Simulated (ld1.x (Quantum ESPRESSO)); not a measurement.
**A PAW potential for Gd, from input to tests**

Do these settings give a usable potential? It is generated, then checked for transferability, scattering, ghosts and hardness.

Method: ld1.x (Quantum ESPRESSO) 7.5, PBE, scalar-relativistic.

## (1) Starting point

The settings as typed:

```json
{"element": "gadolinium (Gd, Z = 64)", "type": "PAW", "frozen core": "[Kr]", "valence charge": "28", "reference configuration": "4d10 4f6 5s2 5p6 5d2 6s2 6p0", "partial waves": "5s (bound): rcut 1.85, rcutus 2.40 bohr; 6s (bound): rcut 1.85, rcutus 2.40 bohr; 5p (bound): rcut 2.00, rcutus 2.35 bohr; 6p (bound, empty): rcut 2.00, rcutus 2.35 bohr; 4d (bound): rcut 0.85, rcutus 0.95 bohr; 5d (bound): rcut 0.85, rcutus 0.95 bohr; 4f (bound): rcut 0.65, rcutus 0.85 bohr; 4f channel at 0.4 Ry: rcut 0.65, rcutus 0.85 bohr", "local potential": "all-electron potential smoothed inside 1.80 bohr (lloc = -2)", "core correction": "Bessel-smoothed model core inside 0.85 bohr", "augmentation charge": "PSQ, inside the norm-conserving radii"}
```

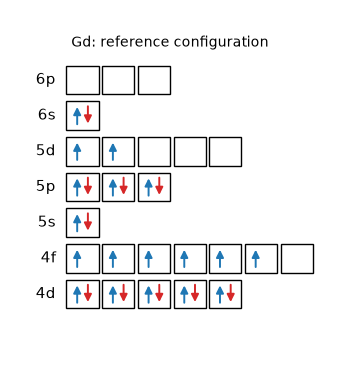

The outer shells as boxes. The arrows follow Hund's rule for the drawing; the calculation itself is spin-unpolarised.

An earlier all-electron run gives the scale for the radii.

All-electron outer shells of the reference configuration (PBE, scalar-relativistic, ld1.x):

```
shell  level (eV)  outermost node (bohr)  outermost maximum (bohr)
   4s     -377.70                   0.29                      0.52
   4p     -284.44                   0.29                      0.54
   4d     -155.41                   0.27                      0.56
   5s      -53.31                   0.65                      1.18
   5p      -30.05                   0.70                      1.34
   4f      -15.25                      –                      0.56
   6s       -4.41                   1.57                      3.25
   5d       -3.58                   0.78                      1.83
   6p       -1.38                   1.87                      4.39
```

## (2) Generating the potential

File Gd.in:

```
 &input
   title='Gd', zed=64., rel=1, dft='PBE', iswitch=3,
   config='[Xe] 4f6 5d2 6s2 6p0',
   nld=4, rlderiv=2.60, eminld=-13.0, emaxld=5.0, deld=0.04
 /
 &inputp
   pseudotype=3, lpaw=.true., tm=.true., lloc=-2, rcloc=1.80,
   nlcc=.true., new_core_ps=.true., rcore=0.85,
   which_augfun='PSQ', rmatch_augfun_nc=.true.,
   file_pseudopw='Gd.UPF', file_wfcaegen='ae.wfc', file_wfcncgen='nc.wfc', file_beta='beta', file_chi='chi', file_wfcusgen='us.wfc'
 /
8
5S  1  0   2.00   0.00  1.85  2.40  0.0
6S  2  0   2.00   0.00  1.85  2.40  0.0
5P  2  1   6.00   0.00  2.00  2.35  0.0
6P  3  1   0.00   0.00  2.00  2.35  0.0
4D  3  2  10.00   0.00  0.85  0.95  0.0
5D  4  2   2.00   0.00  0.85  0.95  0.0
4F  4  3   6.00   0.00  0.65  0.85  0.0
4F  4  3   0.00   0.40  0.65  0.85  0.0
 &test
   configts(1)='4d10 4f6 5s2 5p6 5d2 6s2 6p0'
 /
```

Launch:

```
$ ld1.x < Gd.in > Gd.out
```

The output, Gd.out (without the banner and most projector matrices):

```text
     Program LD1 v.7.5
     --------------------------- All-electron run ----------------------------

     Gd
     scalar relativistic calculation

     atomic number is 64.00
     dft =PBE   lsd =0 sic =0 latt =0  beta=0.20 tr2=1.0E-14
     Exchange-correlation= PBE
                           (   1   4   3   4   0   0   0)
     mesh =1263 r(mesh) = 101.10069 a.u. xmin = -7.00 dx = 0.01250
     1 Ry =  13.60569312 eV, c = 137.03599908

     n l     nl                  e(Ry)          e(Ha)          e(eV)
     1 0     1S 1( 2.00)     -3683.1776     -1841.5888    -50112.1842
     2 0     2S 1( 2.00)      -608.6313      -304.3157     -8280.8509
     2 1     2P 1( 6.00)      -541.6344      -270.8172     -7369.3112
     3 0     3S 1( 2.00)      -135.4588       -67.7294     -1843.0114
     3 1     3P 1( 6.00)      -114.7082       -57.3541     -1560.6842
     4 0     4S 1( 2.00)       -27.7602       -13.8801      -377.6963
     4 1     4P 1( 6.00)       -20.9056       -10.4528      -284.4351
     3 2     3D 1(10.00)       -87.3258       -43.6629     -1188.1277
     5 0     5S 1( 2.00)        -3.9185        -1.9593       -53.3143
     5 1     5P 1( 6.00)        -2.2089        -1.1044       -30.0534
     4 2     4D 1(10.00)       -11.4225        -5.7112      -155.4109
     4 3     4F 1( 6.00)        -1.1211        -0.5606       -15.2539
     5 2     5D 1( 2.00)        -0.2628        -0.1314        -3.5751
     6 0     6S 1( 2.00)        -0.3239        -0.1620        -4.4075
     6 1     6P 1( 0.00)        -0.1012        -0.0506        -1.3765

     final scf error:  6.8E-15 reached in  31 iterations

     Etot =  -22541.592838 Ry,  -11270.796419 Ha, -306693.994656 eV

     Ekin =   24207.661976 Ry,   12103.830988 Ha,  329362.020070 eV
     Encl =  -54956.964581 Ry,  -27478.482290 Ha, -747727.595058 eV
     Eh   =    8703.915339 Ry,    4351.957669 Ha,  118422.801067 eV
     Exc  =    -496.205572 Ry,    -248.102786 Ha,   -6751.220734 eV

     normalization and overlap integrals

     s(1S/1S) =  1.000000  <r> =   0.0219  <r2> =    0.0007  r(max) =   0.0140
     s(2S/2S) =  1.000000  <r> =   0.0933  <r2> =    0.0103  r(max) =   0.0794
     s(2P/2P) =  1.000000  <r> =   0.0824  <r2> =    0.0083  r(max) =   0.0642
     s(3S/3S) =  1.000000  <r> =   0.2444  <r2> =    0.0682  r(max) =   0.2239
     s(3P/3P) =  1.000000  <r> =   0.2430  <r2> =    0.0684  r(max) =   0.2212
     s(4S/4S) =  1.000000  <r> =   0.5518  <r2> =    0.3436  r(max) =   0.5174
     s(4P/4P) =  1.000000  <r> =   0.5836  <r2> =    0.3872  r(max) =   0.5372
     s(3D/3D) =  1.000000  <r> =   0.2212  <r2> =    0.0575  r(max) =   0.1811
     s(5S/5S) =  1.000000  <r> =   1.3102  <r2> =    1.9289  r(max) =   1.1807
     s(5P/5P) =  1.000000  <r> =   1.5215  <r2> =    2.6259  r(max) =   1.3379
     s(4D/4D) =  1.000000  <r> =   0.6324  <r2> =    0.4634  r(max) =   0.5577
     s(4F/4F) =  1.000000  <r> =   0.8153  <r2> =    0.8498  r(max) =   0.5577
     s(5D/5D) =  1.000000  <r> =   2.5396  <r2> =    7.8655  r(max) =   1.8287
     s(6S/6S) =  1.000000  <r> =   3.8319  <r2> =   16.6970  r(max) =   3.2499
     s(6P/6P) =  1.000000  <r> =   5.4264  <r2> =   34.1052  r(max) =   4.3869

     ------------------------ End of All-electron run ------------------------

     --------------------- Generating PAW atomic setup --------------------

      Generating local potential from pseudized AE potential:
      Matching radius rcloc =   1.8000
      Enforcing V''(0)=0 (lloc=-2)

      Local pseudo, rcloc= 1.806 Estimated cut-off energy=     9.74 Ry

      Computing core charge for nlcc:

       r > 0.85 : true rho core
      Core charge pseudized with two Bessel functions
      Integrated core pseudo-charge :  12.00
      Wfc-us  5S rcutus= 2.378  Estimated cut-off energy=    10.11 Ry
      Wfc-us  6S rcutus= 2.378  Estimated cut-off energy=    20.56 Ry
      Wfc-us  5P rcutus= 2.378  Estimated cut-off energy=    15.12 Ry
      Wfc-us  6P rcutus= 2.378  Estimated cut-off energy=    27.83 Ry
      Wfc-us  4D rcutus= 0.943  Estimated cut-off energy=   135.79 Ry
      Wfc-us  5D rcutus= 0.943  Estimated cut-off energy=   233.94 Ry
      Wfc-us  4F rcutus= 0.853  Estimated cut-off energy=   214.43 Ry
      Wfc-us  4F rcutus= 0.853  Estimated cut-off energy=   221.49 Ry

     Required augmentation: PSQ   radius:    2.400000

     Q pseudized with Bessel functions
     Expected ecutrho=    1327.2070 due to l1=  3   l2=  3

     Estimated PAW energy =-1195.496982 Ryd

     The PAW screened D coefficients
     2.20827     2.55561     0.00000     0.00000     0.00000     0.00000
     0.00000     0.00000
     2.55561     1.48885     0.00000     0.00000     0.00000     0.00000
     0.00000     0.00000
     0.00000     0.00000     0.00332     0.43412     0.00000     0.00000
     0.00000     0.00000
     0.00000     0.00000     0.43412     0.10593     0.00000     0.00000
     0.00000     0.00000
     0.00000     0.00000     0.00000     0.00000   -23.64359    -6.19543
     0.00000     0.00000
     0.00000     0.00000     0.00000     0.00000    -6.19543    -3.98543
     0.00000     0.00000
     0.00000     0.00000     0.00000     0.00000     0.00000     0.00000
   -16.82754   -10.11677
     0.00000     0.00000     0.00000     0.00000     0.00000     0.00000
   -10.11677    -6.19203

     The PAW descreened D coefficients (US)
     0.06586    -0.12428     0.00000     0.00000     0.00000     0.00000
     0.00000     0.00000
    -0.12428    -1.12792     0.00000     0.00000     0.00000     0.00000
     0.00000     0.00000
     0.00000     0.00000     2.93153    -0.47884     0.00000     0.00000
     0.00000     0.00000
     0.00000     0.00000    -0.47884    -1.05041     0.00000     0.00000
     0.00000     0.00000
     0.00000     0.00000     0.00000     0.00000   -20.06091    -6.22912
     0.00000     0.00000
     0.00000     0.00000     0.00000     0.00000    -6.22912    -4.47397
     0.00000     0.00000
     0.00000     0.00000     0.00000     0.00000     0.00000     0.00000
   -14.36350    -8.49470
     0.00000     0.00000     0.00000     0.00000     0.00000     0.00000
    -8.49470    -5.10857

     ------------------- End of pseudopotential generation -------------------

     [... the all-electron block is printed once more ...]


     Computing logarithmic derivative in   2.61140
     Computing logarithmic derivative in   2.61140
     Computing the partial wave expansion
     R is outside the sphere for l=    0 j= 0.00
     R is outside the sphere for l=    0 j= 0.00
     R is outside the sphere for l=    1 j= 0.00
     R is outside the sphere for l=    1 j= 0.00
     R is outside the sphere for l=    2 j= 0.00
     R is outside the sphere for l=    2 j= 0.00
     R is outside the sphere for l=    3 j= 0.00
     R is outside the sphere for l=    3 j= 0.00

     ---------------------- Testing the pseudopotential ----------------------

     Gd
     scalar relativistic calculation

     atomic number is 64.00   valence charge is 28.00
     dft = SLA  PW   PBX  PBC   lsd =0 sic =0 latt =0  beta=0.20 tr2=1.0E-14
     mesh =1263 r(mesh) = 101.10069 xmin = -7.00 dx = 0.01250

     n l     nl             e AE (Ry)        e PS (Ry)    De AE-PS (Ry)
     3 2     4D   1(10.00)      -11.42249      -11.42232       -0.00017
     4 3     4F   1( 6.00)       -1.12114       -1.12101       -0.00014
     1 0     5S   1( 2.00)       -3.91853       -3.91846       -0.00007
     2 1     5P   1( 6.00)       -2.20888       -2.20884       -0.00004
     4 2     5D   1( 2.00)       -0.26276       -0.26274       -0.00003
     2 0     6S   1( 2.00)       -0.32394       -0.32394       -0.00001
     3 1     6P   1( 0.00)       -0.10117       -0.10117       -0.00000

     eps = 6.2E-15  iter = 10

     Etot =  -22541.592838 Ry,  -11270.796419 Ha, -306693.994656 eV
     Etotps = -1195.496976 Ry,    -597.748488 Ha,  -16265.564989 eV

     Ekin =    1116.156583 Ry,     558.078291 Ha,   15186.083942 eV
     Encl =   -2461.461235 Ry,   -1230.730617 Ha,  -33489.886191 eV
     Ehrt =     646.013719 Ry,     323.006860 Ha,    8789.464416 eV
     Ecxc =    -496.206044 Ry,    -248.103022 Ha,   -6751.227156 eV
     (Ecc =     -36.742319 Ry,     -18.371160 Ha,    -499.904722 eV)

     ---------------------- End of pseudopotential test ----------------------
```

Wall time 1.6 s (1 thread of Neoverse-V1, shared host). This counts the later configuration tests of the new file too.

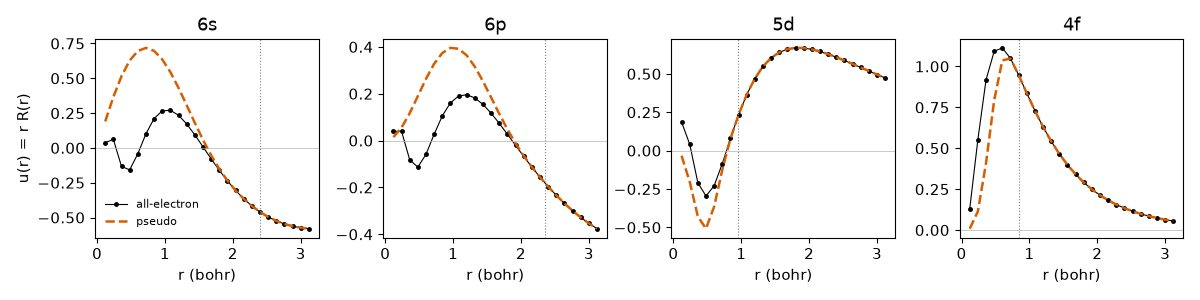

Bound waves of the atom and their pseudo partners (6s, 6p, 5d, 4f), with the matching radii dotted. The curves join 26 sampled radii, too few to resolve the innermost nodes.

## (3) Configuration tests

File Gd.test.in:

```
 &input
   title='Gd', zed=64., rel=1, dft='PBE', iswitch=2,
   config='[Xe] 4f6 5d2 6s2 6p0'
 /
 &test
   file_pseudo='Gd.UPF', nconf=8,
   configts(1)='4d10 4f6 5s2 5p6 5d2 6s2 6p0',
   configts(2)='4d10 4f7 5s2 5p6 5d1 6s2 6p0',
   configts(3)='4d10 4f7 5s2 5p6 5d1 6s1 6p0',
   configts(4)='4d10 4f7 5s2 5p6 5d1 6s0 6p0',
   configts(5)='4d10 4f7 5s2 5p6 5d2 6s0 6p0',
   configts(6)='4d10 4f7 5s2 5p5 5d1 6s2 6p0',
   configts(7)='4d10 4f7 5s2 5p6 5d1 6s1 6p1',
   configts(8)='4d10 4f6 5s2 5p6 5d2 6s1 6p0'
 /
```

Launch:

```
$ ld1.x < Gd.test.in > Gd.test.out
```

Gd.test.out, the pseudopotential blocks:

```text
     ---------------------- Testing the pseudopotential ----------------------

     Gd
     scalar relativistic calculation

     atomic number is 64.00   valence charge is 28.00
     dft =SLA  PW   PBX  PBC   lsd =0 sic =0 latt =0  beta=0.20 tr2=1.0E-14
     mesh =1263 r(mesh) = 101.10069 xmin = -7.00 dx = 0.01250

     n l     nl             e AE (Ry)        e PS (Ry)    De AE-PS (Ry)
     3 2     4D   1(10.00)      -11.42249      -11.42232       -0.00017
     4 3     4F   1( 6.00)       -1.12114       -1.12101       -0.00014
     1 0     5S   1( 2.00)       -3.91853       -3.91846       -0.00007
     2 1     5P   1( 6.00)       -2.20888       -2.20884       -0.00004
     4 2     5D   1( 2.00)       -0.26276       -0.26274       -0.00003
     2 0     6S   1( 2.00)       -0.32394       -0.32394       -0.00001
     3 1     6P   1( 0.00)       -0.10117       -0.10117       -0.00000

     eps = 6.3E-15  iter = 10

     Etot =  -22541.592838 Ry,  -11270.796419 Ha, -306693.994656 eV
     Etotps = -1195.496976 Ry,    -597.748488 Ha,  -16265.564989 eV

     Ekin =    1116.156583 Ry,     558.078291 Ha,   15186.083941 eV
     Encl =   -2461.461234 Ry,   -1230.730617 Ha,  -33489.886190 eV
     Ehrt =     646.013719 Ry,     323.006860 Ha,    8789.464416 eV
     Ecxc =    -496.206044 Ry,    -248.103022 Ha,   -6751.227156 eV
     (Ecc =     -36.742319 Ry,     -18.371160 Ha,    -499.904722 eV)

     ---------------------- End of pseudopotential test ----------------------
```

7 tests gave no usable energy difference (4d10 4f7 5s2 5p6 5d1 6s2 6p0; 4d10 4f7 5s2 5p6 5d1 6s1 6p0; 4d10 4f7 5s2 5p6 5d1 6s0 6p0; 4d10 4f7 5s2 5p6 5d2 6s0 6p0; others); the test run stopped with "negative rho".

## (4) Does it scatter like the atom?

Taken from the files of the generation run. The phase is arctan(r·u′/u) with u = r·R, unwrapped, with energies in Ry. A pole is an energy at which the radial function vanishes at the test radius. The pseudo phase is shifted by a multiple of π to meet the all-electron one at the reference energy. Levels narrower than the energy grid can be missing from the poles. The last column is the largest difference on the grid between −1 and +1 Ry.

| channel | radius (bohr) | reference (Ry) | poles AE | poles PS | window around the reference with phases within 0.05 rad (Ry) | largest difference near zero (rad) |
| --- | --- | --- | --- | --- | --- | --- |
| s | 2.61 | -0.32 | -3.81, 3.80 | -3.81, 3.10 | below 3.1 | 0.021 |
| p | 2.61 | -0.10 | -1.92 | -1.92 | below 1.5 | 0.006 |
| d | 2.61 | -0.26 | -11.42, 0.79 | -11.42, 0.80 | below 3.5 | 0.001 |
| f | 2.61 | -1.12 | -1.09, 4.08 | -1.09, 4.10 | the whole range | 0.000 |

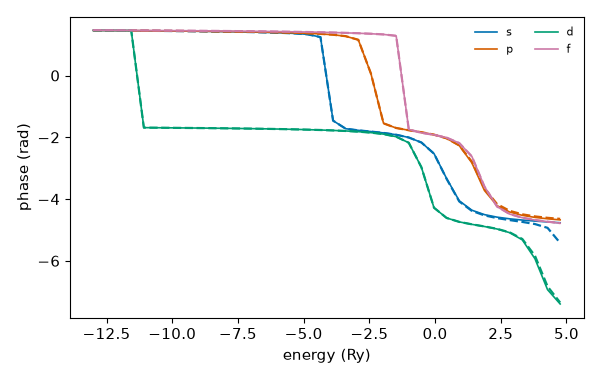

Phases by channel: all-electron solid, pseudo dashed.

## (5) Cutoff and ghost test in a Bessel basis

A separate test, outside the generator: the pseudo-atom's Hamiltonian at the reference potential is diagonalised in spherical Bessel functions j_l(qr) that vanish at 20 bohr, with q² up to the cutoff.

All-electron valence levels (Ry): 5s -3.9185, 6s -0.3239, 5p -2.2089, 6p -0.1012, 4d -11.4225, 5d -0.2628, 4f -1.1211. The lowest levels of each channel (Ry) by cutoff; the last column sums, over occupied levels, occupation times the distance from the level at 400 Ry. A positive value at high cutoff is not a bound level.

```
cutoff (Ry)     s #1     s #2     p #1     p #2      d #1     d #2     f #1  Σ f·Δε (mRy)
          8  -3.9131  -0.2896  -2.1674  -0.0813   -0.5855   0.0413   0.0995      116629.5
         18  -3.9185  -0.3237  -2.2085  -0.0981   -3.4340   0.0179   0.0995       87772.6
         35  -3.9186  -0.3240  -2.2089  -0.1011   -8.0082  -0.0210   0.0994       41949.6
         55  -3.9186  -0.3240  -2.2089  -0.1012  -10.4625  -0.0543   0.0994       17339.6
         90  -3.9186  -0.3240  -2.2089  -0.1012  -11.3325  -0.1012   0.0904        8491.4
        140  -3.9186  -0.3240  -2.2089  -0.1012  -11.4186  -0.2227  -1.0051         814.4
        230  -3.9186  -0.3240  -2.2089  -0.1012  -11.4222  -0.2617  -1.1180          23.4
        300  -3.9186  -0.3240  -2.2089  -0.1012  -11.4224  -0.2626  -1.1207           2.7
        400  -3.9186  -0.3240  -2.2089  -0.1012  -11.4225  -0.2627  -1.1210           0.0
```

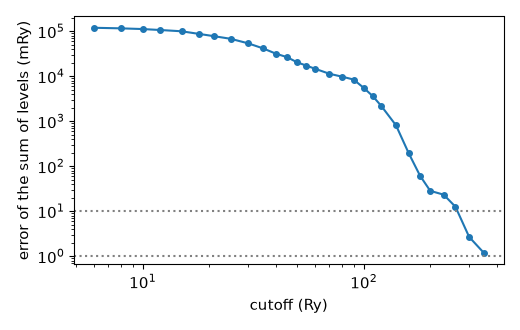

Occupation-weighted error of the valence levels against the cutoff; the dotted lines mark 10 and 1 mRy.

The sum stays within 10 mRy from 300 Ry and within 1 mRy only somewhere over 300 Ry. The sum leaves out empty levels, which can need more. Ghost test: no level below the all-electron spectrum of its channel (s, p, d, f tested).

## (6) What came out

| quantity | value |
| --- | --- |
| cutoffs for 10 and 1 mRy, occupied levels | 300 Ry and over 300 Ry |
| bound ghosts | none found |
| configuration tests | no usable energy difference |
| largest phase difference near zero energy, channels read | 0.021 rad |
| lowest eigenvalue of the overlap (Bessel basis) | 0.011 (p) |
| density cutoff estimated by the generator | 1327 Ry |

The test run broke off, so later configurations gave nothing; no test gave an energy difference. By its cutoff, 300 Ry for the looser tolerance, it is very hard. The tighter tolerance needs over 300 Ry, and converged work needs a cutoff nearer that. The slowest occupied level is 4f: taken alone it needs 300 Ry to come within 1 mRy, against 230 Ry for 5d. No bound ghost shows below the valence levels. Near zero energy the phases of the channels with partial waves agree within 0.021 rad. These are tests on the free atom; a crystal test is still owed.
